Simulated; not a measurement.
# MgBiS3 (built on the sites of a database entry of BaBiO3): following an unstable mode, part 2 of 2

Aim: this structure of MgBiS3 (built on the sites of a database entry of BaBiO3) is to be tested for unstable modes, and one is followed downhill.

DFT RPBE, scalar-relativistic, plane waves, PAW.

So far, highest frequency on the path or at a solved wavevector (cm⁻¹): step 2 (phonons on a q mesh) 341. Also lowest frequency on the path (cm⁻¹): step 2 -193.

The structure was built from a prototype and need not be the compound's stable phase.

## 6. Relaxing from the distorted cell

Starting from the lowest point found, all atoms and the cell are let go, so that strain and other modes of the same symmetry can join in.

The input, input.yaml:

```yaml
crystal:
  lattice:
    - [5.2242540258, 5.2242540258, 0.0]
    - [5.2242540258, 0.0, 5.2242540258]
    - [5.2242540258, 0.0, -5.2242540258]
  atoms:
    - { symbol: Mg, position: [0.4336919377, 0.2831540312, 0.7168459688] }
    - { symbol: Mg, position: [0.5663080623, 0.7168459688, 0.2831540312] }
    - { symbol: Bi, position: [0.0, 0.0, 0.0] }
    - { symbol: Bi, position: [0.0, 0.5, 0.5] }
    - { symbol: S, position: [0.5, 0.75, 0.7272468229] }
    - { symbol: S, position: [0.5, 0.25, 0.2727531771] }
    - { symbol: S, position: [-0.0227531771, 0.2727531771, 0.25] }
    - { symbol: S, position: [0.0227531771, 0.7272468229, 0.75] }
    - { symbol: S, position: [-0.0227531771, 0.75, 0.25] }
    - { symbol: S, position: [0.0227531771, 0.25, 0.75] }
kpoints:
  mp_grid: { grid: [8, 8, 8] }
hamiltonian:
  xc: rpbe
scf:
  occupations: { method: methfessel_paxton, width: 0.2 }
output:
  forces: true
  stress: true
  eigenvalues: true
relax:
  adjacent_minimum: "off"
  f_tol: 0.002
  max_steps: 120
  cell: { stress_tol: 0.03 }
```

On the command line:

```
> dft run input.yaml --threads 8 --pin off --max-ram 14336MiB --backend cpu --events-out ev --progress --plain --runs-dir out
```

Numbers of over 12 decimals in the logs are rounded to 6 here.

The log of the run:

```text
[...]
Crystal: 10 atoms, lattice volume = 285.169 Å³
Basis set: ecut = 420 eV, 5601 PW (Γ), exchange–correlation on 100×100×100 points (8 copies of the dense FFT grid, shifted against one another)
Bands: 53, of which v1, the nominal top of the filled ones, is band 43 counted from 1 (42 counted from 0)
Symmetry: 12 space group operations
[...]
k-points: 65 of 512
[...]
SCF iter   1: F=—  HF=-34109.901493 eV  |F-HF|=—  |Δ(HF+E_count)|=         —  Δρ=2.84e-3  dr2=4.31e-2  ethr=1.77e-3  ⟨swp⟩=8.1  Hψ=14454  notcnv=0
[...]
SCF iter   6: F=-34109.895496 eV  HF=-34109.895496 eV  |F-HF|=3.14e-8  |Δ(HF+E_count)|=   7.51e-7  S|Δr|=    0.00e0  Δρ=3.95e-6  dr2=4.86e-8  ethr=1.16e-10  ⟨swp⟩=12.8  Hψ=19420  notcnv=0
SCF 1 converged in 6 iterations: F = -34109.895496 eV  dr2 = 4.86e-8
[...]
relax step   1: F+E_penalty+E_count = -34109.89549566 eV  Δ(F+E_penalty+E_count) = +0.000e0 eV  max|allowed force component| = 9.613e-1 eV/Å  Δτ_max = 0.0000 Å  P = +0.539 GPa  Ω = 285.169 Å³  (6 SCF iters, dr2 threshold 1.00e-7 eV, accepted)
Crystal: 10 atoms, lattice volume = 291.189 Å³
Basis set: ecut = 420 eV, 5733 PW (Γ), exchange–correlation on 100×100×100 points (8 copies of the dense FFT grid, shifted against one another)
[...]
iter 1 solved again at ethr=2.25e-4 eV; its pass at ethr=3.10e-3 eV (dr2=1.94e-1 eV) is discarded
[...]
SCF iter   6: F=-34110.789211 eV  HF=-34110.789210 eV  |F-HF|=3.53e-7  |Δ(HF+E_count)|=   2.20e-5  S|Δr|=    0.00e0  Δρ=1.23e-5  dr2=8.74e-7  ethr=1.16e-9  ⟨swp⟩=11.3  Hψ=18478  notcnv=0
SCF 2 converged in 6 iterations: F = -34110.789211 eV  dr2 = 8.74e-7
relax step   2: F+E_penalty+E_count = -34110.78921074 eV  Δ(F+E_penalty+E_count) = -8.937e-1 eV  max|allowed force component| = 1.058e0 eV/Å  Δτ_max = 0.1948 Å  P = +0.286 GPa  Ω = 291.189 Å³  energy of the carried Pulay correction = -5.797e-4 eV  (6 SCF iters, dr2 threshold 1.00e-6 eV, accepted)
Crystal: 10 atoms, lattice volume = 293.973 Å³
Basis set: ecut = 420 eV, 5781 PW (Γ), exchange–correlation on 100×100×100 points (8 copies of the dense FFT grid, shifted against one another)
[...]
SCF iter   6: F=-34111.682259 eV  HF=-34111.682258 eV  |F-HF|=6.33e-7  |Δ(HF+E_count)|=   1.66e-5  S|Δr|=    0.00e0  Δρ=1.08e-5  dr2=5.95e-7  ethr=1.16e-9  ⟨swp⟩=10.8  Hψ=18401  notcnv=0
SCF 3 converged in 6 iterations: F = -34111.682259 eV  dr2 = 5.95e-7
relax step   3: F+E_penalty+E_count = -34111.68225856 eV  Δ(F+E_penalty+E_count) = -8.930e-1 eV  max|allowed force component| = 9.072e-1 eV/Å  Δτ_max = 0.1960 Å  P = +1.097 GPa  Ω = 293.973 Å³  energy of the carried Pulay correction = -8.437e-4 eV  (6 SCF iters, dr2 threshold 1.00e-6 eV, accepted)
[... from here on, the SCF cycles and remarks between the steps are left out ...]
relax step   4: F+E_penalty+E_count = -34112.31445150 eV  Δ(F+E_penalty+E_count) = -6.322e-1 eV  max|allowed force component| = 5.357e-1 eV/Å  Δτ_max = 0.1963 Å  P = +1.669 GPa  Ω = 301.231 Å³  energy of the carried Pulay correction = -1.520e-3 eV  (6 SCF iters, dr2 threshold 1.00e-6 eV, accepted)
relax step   5: F+E_penalty+E_count = -34112.73411151 eV  Δ(F+E_penalty+E_count) = -4.197e-1 eV  max|allowed force component| = 2.514e-1 eV/Å  Δτ_max = 0.1949 Å  P = +0.939 GPa  Ω = 316.893 Å³  energy of the carried Pulay correction = -2.925e-3 eV  (6 SCF iters, dr2 threshold 1.00e-6 eV, accepted)
relax step   6: F+E_penalty+E_count = -34112.92775452 eV  Δ(F+E_penalty+E_count) = -1.936e-1 eV  max|allowed force component| = 1.706e-1 eV/Å  Δτ_max = 0.1413 Å  P = +0.511 GPa  Ω = 322.999 Å³  energy of the carried Pulay correction = -3.453e-3 eV  (6 SCF iters, dr2 threshold 1.00e-6 eV, accepted)
relax step   7: F+E_penalty+E_count = -34112.95734966 eV  Δ(F+E_penalty+E_count) = -2.960e-2 eV  max|allowed force component| = 2.921e-1 eV/Å  Δτ_max = 0.1441 Å  P = +0.145 GPa  Ω = 336.218 Å³  energy of the carried Pulay correction = -4.561e-3 eV  (6 SCF iters, dr2 threshold 1.00e-6 eV, accepted)
relax step   8: F+E_penalty+E_count = -34112.99585591 eV  Δ(F+E_penalty+E_count) = -3.851e-2 eV  max|allowed force component| = 4.020e-2 eV/Å  Δτ_max = 0.0405 Å  P = -0.199 GPa  Ω = 338.287 Å³  energy of the carried Pulay correction = -4.730e-3 eV  (5 SCF iters, dr2 threshold 1.00e-6 eV, accepted)
relax step   9: F+E_penalty+E_count = -34112.99828348 eV  Δ(F+E_penalty+E_count) = -2.428e-3 eV  max|allowed force component| = 6.924e-3 eV/Å  Δτ_max = 0.0128 Å  P = +0.025 GPa  Ω = 335.707 Å³  energy of the carried Pulay correction = -4.519e-3 eV  (6 SCF iters, dr2 threshold 1.92e-7 eV, accepted)
relax step  10: F+E_penalty+E_count = -34112.99843183 eV  Δ(F+E_penalty+E_count) = -1.484e-4 eV  max|allowed force component| = 7.219e-3 eV/Å  Δτ_max = 0.0050 Å  P = +0.023 GPa  Ω = 335.955 Å³  energy of the carried Pulay correction = -4.539e-3 eV  (6 SCF iters, dr2 threshold 9.12e-9 eV, accepted)
relax step  11: F+E_penalty+E_count = -34112.99847845 eV  Δ(F+E_penalty+E_count) = -4.662e-5 eV  max|allowed force component| = 8.111e-4 eV/Å  Δτ_max = 0.0012 Å  P = +0.001 GPa  Ω = 335.947 Å³  energy of the carried Pulay correction = -4.539e-3 eV  (5 SCF iters, dr2 threshold 3.26e-9 eV, accepted)
relax step  12: F+E_penalty+E_count = -34113.00947104 eV  Δ(F+E_penalty+E_count) = -1.099e-2 eV  max|allowed force component| = 8.603e-4 eV/Å  Δτ_max = 0.0000 Å  P = +0.050 GPa  Ω = 335.947 Å³  stress off target by 1.28e-1 GPa  SCF on the basis re-selected at this cell (its energy is not comparable with the rows above)  (8 SCF iters)
relax step  13: F+E_penalty+E_count = -34113.00994036 eV  Δ(F+E_penalty+E_count) = -4.693e-4 eV  max|allowed force component| = 1.612e-3 eV/Å  Δτ_max = 0.0072 Å  P = -0.000 GPa  Ω = 336.861 Å³  energy of the carried Pulay correction = -7.439e-5 eV  (5 SCF iters, dr2 threshold 4.09e-8 eV, accepted)
[...]
SCF iter   6: F=-34113.010016 eV  HF=-34113.010016 eV  |F-HF|=6.55e-11  |Δ(HF+E_count)|=   3.52e-9  S|Δr|=    0.00e0  Δρ=3.65e-8  dr2=6.98e-12  ethr=1.00e-12  ⟨swp⟩=9.4  Hψ=16659  notcnv=0
SCF 14 converged in 6 iterations: F = -34113.010016 eV  dr2 = 6.98e-12
relax step  14: F+E_penalty+E_count = -34113.01001646 eV  Δ(F+E_penalty+E_count) = -7.609e-5 eV  max|allowed force component| = 1.603e-3 eV/Å  Δτ_max = 0.0000 Å  P = -0.001 GPa  Ω = 336.861 Å³  stress off target by 8.53e-3 GPa  SCF on the basis re-selected at this cell (its energy is not comparable with the rows above)  (6 SCF iters)
[...]
SCF converged after 6 iterations
[...]
Free energy (F): -34113.010016 eV
[...]
Internal energy: -34113.001660 eV  (E = F + TS)
E sigma→0 (E₀):  -34113.007927 eV
Entropy (-TS):   -0.008357 eV (-0.836 meV/atom)
Fermi energy:    2.627900 eV
[...]
--- Forces (eV/Å), atoms counted from 1 ---
  atom   1  Mg     0.00050910     0.00050910    -0.00050910
  atom   2  Mg    -0.00050910    -0.00050910     0.00050910
  atom   3  Bi     0.00000000    -0.00000000     0.00000000
  atom   4  Bi    -0.00000000     0.00000000    -0.00000000
  atom   5  S     -0.00040963    -0.00160310     0.00040963
  atom   6  S      0.00040963     0.00160310    -0.00040963
  atom   7  S     -0.00160310    -0.00040963     0.00040963
  atom   8  S      0.00160310     0.00040963    -0.00040963
  atom   9  S     -0.00040963    -0.00040963     0.00160310
  atom  10  S      0.00040963     0.00040963    -0.00160310
  max |Σ_I F_I| component: 4.23e-18 eV/Å
--- Stress (GPa, compression-positive) ---
       -0.000699       0.004615      -0.004615
        0.004615      -0.000699      -0.004615
       -0.004615      -0.004615      -0.000699
  P = ⅓ Tr σ = -0.0007 GPa (-0.007 kbar)
--- Band table (eV; the first three rows and the last of 65) ---
  k-point 0: bands = [... 39 lower, 2.3770, 2.4188, 2.4188, 2.9807, 3.1368, 4.0825, 4.0825, 4.1582, ... 6 higher]
  k-point 1: bands = [... 39 lower, 2.2956, 2.3059, 2.4386, 2.8636, 2.8951, 4.3777, 4.4157, 4.5018, ... 6 higher]
  k-point 2: bands = [... 39 lower, 2.1384, 2.1785, 2.4406, 2.4852, 2.7647, 4.9769, 5.0071, 5.2206, ... 6 higher]
  k-point 64: bands = [... 39 lower, 2.1054, 2.2479, 2.2479, 2.4588, 2.8759, 5.5692, 5.7577, 5.9636, ... 6 higher]
--- Relaxed structure (12 steps of the walk, 12 accepted, 2 SCFs on fresh bases) ---
  F+E_penalty+E_count = -34113.01001646 eV   max|allowed force component| = 1.603e-3 eV/Å   (the final SCF, on the basis selected at the relaxed cell)
  cell:  # Å, volume = 336.8614 Å³
    - [5.757072, 5.757072, -0.451101]
    - [5.305970, -2.7755575615628914e-17, 5.305970]
    - [5.757072, 0.451101, -5.757072]
  atoms:
    - { symbol: Mg, position: [0.316725, 0.341638, 0.658362] }
    - { symbol: Mg, position: [0.683275, 0.658362, 0.341638] }
    - { symbol: Bi, position: [-2.0587217807444242e-18, 1.0200219306813347e-18, 5.385466755072358e-19] }
    - { symbol: Bi, position: [-1.734723475976807e-18, 0.500000, 0.5] }
    - { symbol: S, position: [0.496471, 0.751765, 0.720760] }
    - { symbol: S, position: [0.503529, 0.248235, 0.279240] }
    - { symbol: S, position: [-0.031004, 0.279240, 0.248235] }
    - { symbol: S, position: [0.031004, 0.720760, 0.751765] }
    - { symbol: S, position: [-0.031004, 0.751765, 0.248235] }
    - { symbol: S, position: [0.031004, 0.248235, 0.751765] }
```

Run time: 84 s. Hardware: 8 threads of Intel Xeon Platinum 8488C (Sapphire Rapids), shared host; peak memory 1.8 GiB.

Step by step:

```csv
step,energy less that of the first step (eV),largest force component (eV/Å),pressure (GPa),volume (Å³)
1,0.0000,0.9613,0.54,285.17
2,-0.8937,1.0583,0.29,291.19
3,-1.7868,0.9072,1.10,293.97
4,-2.4190,0.5357,1.67,301.23
5,-2.8386,0.2514,0.94,316.89
6,-3.0323,0.1706,0.51,323.00
7,-3.0619,0.2921,0.15,336.22
8,-3.1004,0.0402,-0.20,338.29
9,-3.1028,0.0069,0.03,335.71
10,-3.1029,0.0072,0.02,335.95
11,-3.1030,0.0008,0.00,335.95
12*,-3.1140,0.0009,0.05,335.95
13,-3.1144,0.0016,0.00,336.86
14*,-3.1145,0.0016,0.00,336.86
```

Relaxation steps marked * repeat the geometry before them on a plane-wave basis chosen anew for their cell, so energy and pressure can jump there.

The run keeps the 12 symmetry operations that it works with, so distortions that break them were not tested.

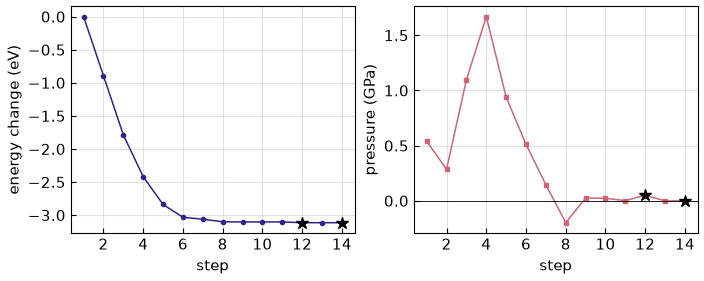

Energy and pressure along the relaxation. Stars mark steps on a basis chosen anew.

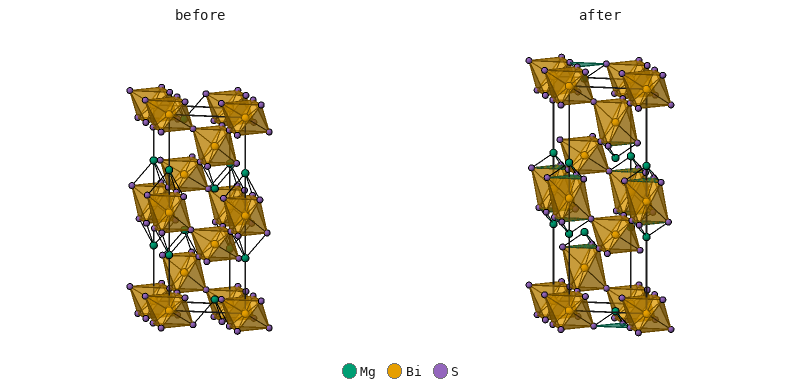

The structure before and after the relaxation, drawn at the same scale.

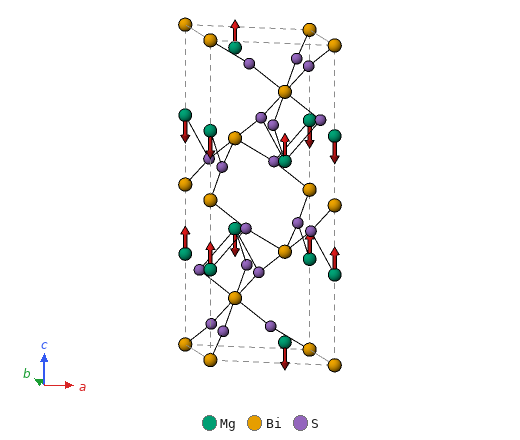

Displacements in the relaxation, scaled, measured against the changing cell; the longest in the cell stands for 1.21 Å. Bonds to atoms that aren't drawn are left out. Some periodic images of atoms are drawn too.

```csv
cell as run,before,after,change
a (Å),7.388,8.154,+10.4 %
b (Å),7.388,7.504,+1.6 %
c (Å),7.388,8.154,+10.4 %
β (°),60.00,54.79,-8.7 %
γ (°),60.00,62.61,+4.3 %
volume (Å³/atom),28.52,33.69,+18.1 %
```

The atoms that moved most (Å, as changes of fractional coordinates times the final cell):

```csv
atom,dx,dy,dz,length
Mg2,0.700,0.700,-0.700,1.212
Mg1,-0.700,-0.700,0.700,1.212
S5,-0.048,-0.023,0.048,0.072
S9,-0.048,-0.048,0.023,0.072
S10,0.048,0.048,-0.023,0.072
S7,-0.023,-0.048,0.048,0.072
S6,0.048,0.023,-0.048,0.072
S8,0.023,0.048,-0.048,0.072
```

Final coordinates:

```xyz
10
Lattice="5.7571 5.7571 -0.4511 5.3060 0.0000 5.3060 5.7571 0.4511 -5.7571" Properties=species:S:1:pos:R:3 pbc="T T T"
Mg    7.4264    2.1204   -2.1204
Mg    9.3937    4.0878    1.2182
Bi    0.0000    0.0000    0.0000
Bi    5.5315    0.2256   -0.2256
S    10.9965    3.1834   -0.3846
S     5.8236    3.0248   -0.5176
S     2.7323   -0.0665    0.0665
S     8.3308    0.5176   -0.5176
S     5.2395   -0.0665    2.5737
S     5.8236    0.5176   -3.0248
```

Numbers from this step:

* pressure: -6.99e-4 GPa
* volume per atom: 33.69 Å³

The distorted start has space group R-3m; the relaxation ends in R-3m.

## 7. Summary of results

```
unstable mode of the parent                                                      : q = (-0.5, -0.5, -0.5), 192i cm⁻¹
depth at the lowest point sampled                                                : 143 meV/atom
largest atomic shift at that point                                               : 0.6 Å
space group reached (within 0.01 Å)                                              : R-3m
energy gained over the parent (first relaxation, on the mesh of the frozen mode) : 455 meV/atom
volume per atom, phase reached                                                   : 33.7 Å³
```

Along this mode the structure falls into R-3m, 455 meV/atom below the parent. At the parent's cell the well is 143.4 meV/atom deep on the steps tried, with its lowest point at a shift of 0.6 Å. That is the last step tried, so the steps alone don't bracket the bottom of the well. Relaxing atoms and cell changes the gain by +311.42 meV/atom against the lowest step (energies at zero smearing). Most of the total comes from this relaxation. The modes of the phase reached were not computed on this path. Of the 6 patterns followed to their end from this parent, this one ends 250 meV/atom above the lowest, Amm2. Each path keeps the symmetry of its pattern, so a lower phase may lie along a pattern not tried. With no gap, or one that is small against the smearing, the frequencies hang on the k mesh and the smearing, most of all near Kohn anomalies. The phonon runs are without spin polarisation, although the cell has an odd electron count. The volume moved by more than a tenth on the k mesh of the start, so the energy gain is rough. Spin-orbit coupling is left out, which can matter for the heavy elements here. The starting cell was built on a prototype and not taken from a measurement, so the phase need not exist.

[Logs are printed without paths, hosts, clocks, repeated set-up lines and the standing remarks that a program may print on its own settings, such as how far it seeks lower states.]

[Hosts, paths, dates, database ids (printed as entryN), source tags and the programs' standing remarks are cut or masked in the printed files.]
